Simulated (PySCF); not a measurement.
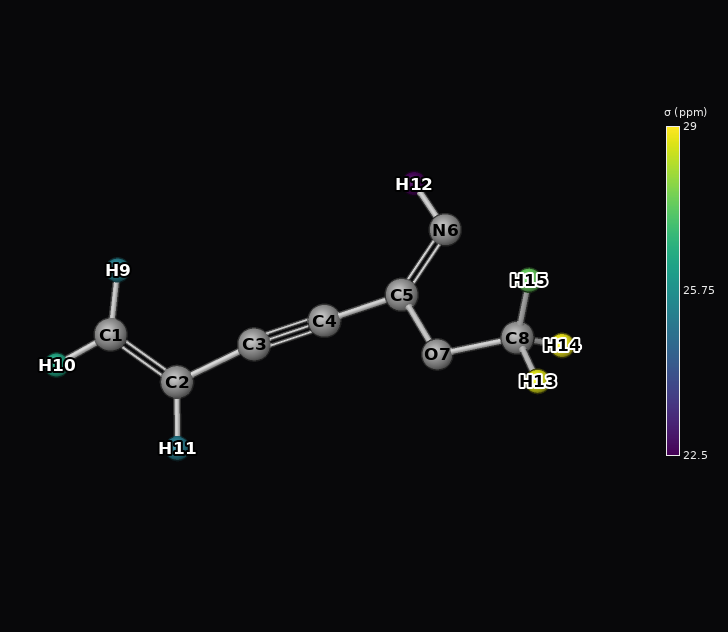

Atoms are coloured by their isotropic NMR shieldings (H only, the others grey). Geometry: a frame of a GFN2-xTB molecular-dynamics simulation, not a minimum. Properties computed with GIAO PBE0/pcSseg-1 NMR shielding, non-relativistic, gas phase (PySCF 2.14.0).

Give the isotropic NMR shieldings of the H atoms atom by atom.

```tsv
atom	σ (ppm)
H9	25.29
H10	26.37
H11	25.21
H12	22.58
H13	28.68
H14	28.81
H15	27.49
```

Run time: the PBE0/pcSseg-1 NMR shielding run behind this (15 atoms in its input) needed 59 s of wall time on one thread (processor not recorded).
